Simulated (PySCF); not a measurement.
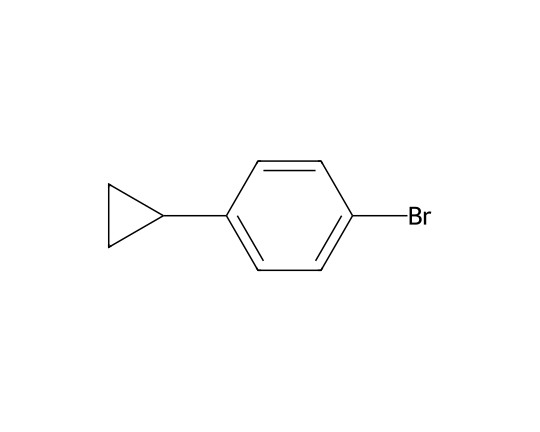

A structural formula.

Transcribe the drawing into SMILES.

Brc1ccc(C2CC2)cc1

What is the molecular formula?

C9H9Br.

An optimisation with PBE0-D3(BJ)/def2-SVP gave a structure of which point group?

Cs. Other conformers may differ.

More results for the same structure follow; atom numbers are the same in all pictures, views and colours differ. Computed geometry: PBE0-D3(BJ)/def2-SVP optimisation. No frequency run is at hand to confirm it as a minimum.

Geometry

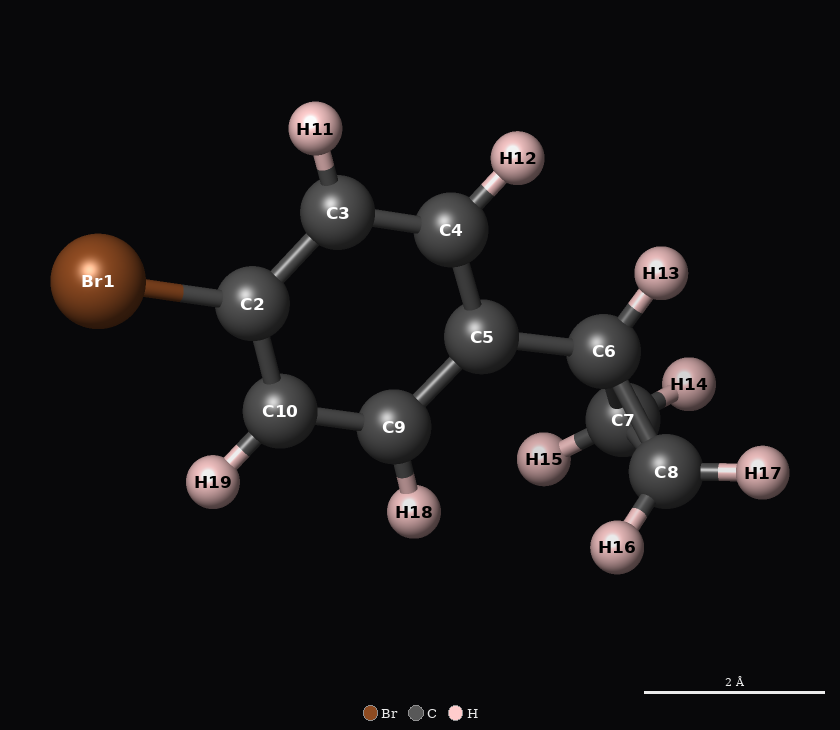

No frequency run is at hand to confirm it as a minimum.

What are the angles Br1–C2–C3, C2–C3–C4, C2–C3–H11, C3–C4–C5, C3–C4–H12, C4–C5–C6, C5–C6–C7, C6–C5–C9, C7–C6–C8, C8–C7–H15, C9–C10–H19, C10–C9–H18?

| angle | degrees |
| --- | --- |
| Br1–C2–C3 | 119.8 |
| C2–C3–C4 | 119.3 |
| C2–C3–H11 | 120.2 |
| C3–C4–C5 | 121.6 |
| C3–C4–H12 | 119.1 |
| C4–C5–C6 | 119.8 |
| C5–C6–C7 | 121.3 |
| C6–C5–C9 | 122.4 |
| C7–C6–C8 | 59.3 |
| C8–C7–H15 | 118.5 |
| C9–C10–H19 | 120.5 |
| C10–C9–H18 | 118.4 |

Dipole moment

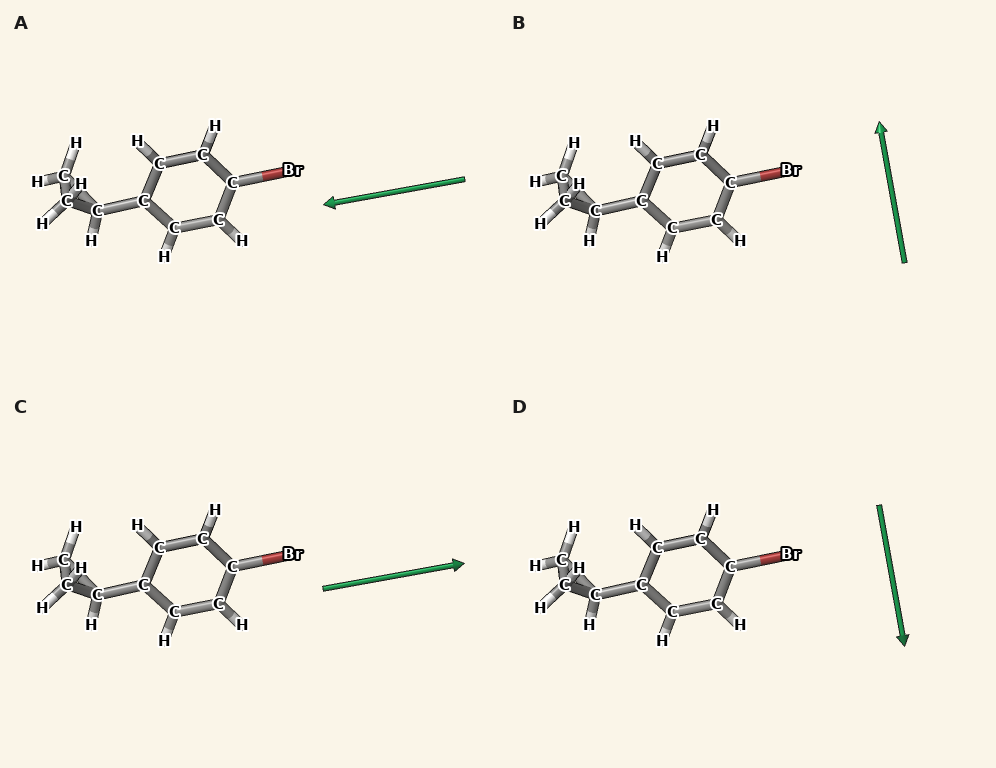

The same molecule four times, each with an arrow. No frequency run is at hand to confirm it as a minimum. Method: PBE0/pcSseg-1 in chloroform (IEF-PCM) (PySCF 2.14.0).

Which arrow points along the dipole moment, from the negative to the positive end?

A. The dipole moment is 2.99 D.

Ring current

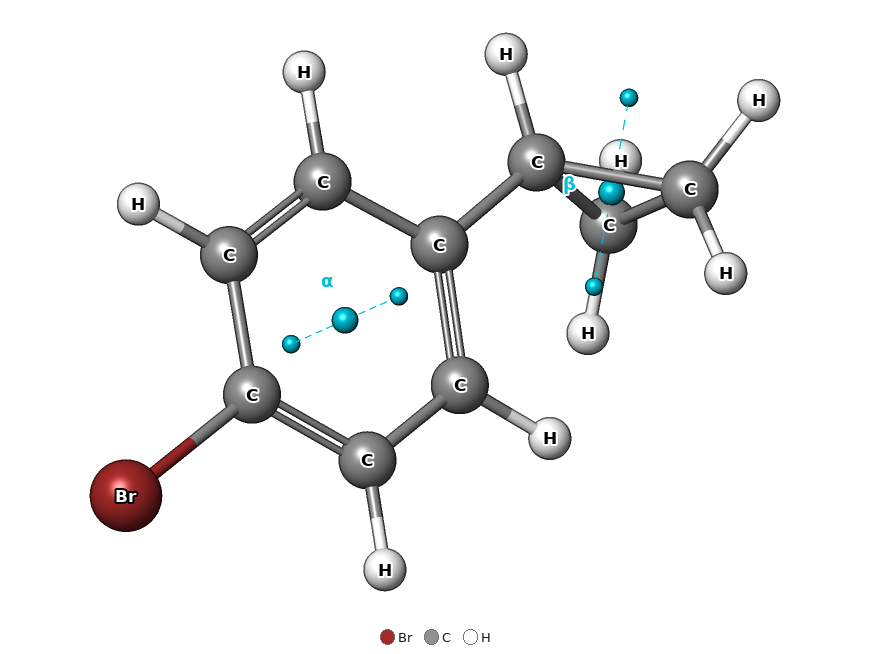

The small points mark where nucleus-independent chemical shifts (NICS) were computed: at the centre of each lettered ring and 1 Å above and below it. No frequency run is at hand to confirm it as a minimum. Properties computed with GIAO PBE0/pcSseg-1 NMR shielding, non-relativistic, IEF-PCM dimethylsulfoxide (PySCF 2.14.0).

Give NICS(0), NICS(1) and the out-of-plane component NICS(1)zz for each ring (means of the two sides).

```tsv
ring	members	NICS(0)	NICS(1)	NICS(1)zz
α	C6	−8.4	−10.8	−25.4
β	C3	−42.8	−7.7	−23.9
```

Values in ppm.

What do the values say about the ring currents?

Ring α: diatropic, as in an aromatic ring. NICS is one index among several.

Quadrupole coupling

No frequency run is at hand to confirm it as a minimum. Electric field gradients from the ground-state density, PBE0/pcSseg-1 in chloroform (IEF-PCM) (PySCF 2.14.0), non-relativistic apart from any core potentials.

Give the largest field-gradient component, the quadrupole coupling constant and the asymmetry for 79Br at Br1 (Q = 313 mb).

```json
{"atom": "Br1", "V_zz (a.u.)": "7.609", "e²qQ/h (MHz)": "559.6", "η": "0.05"}
```

Wall times with 19 atoms in the input: PBE0/pcSseg-1 NMR shielding (2 runs), 92 s to 1.9 min each; PBE0-D3(BJ)/def2-SVP geometry optimisation, 2.4 min. They ran on one thread (processor not recorded). Each time covers all that its run computed.
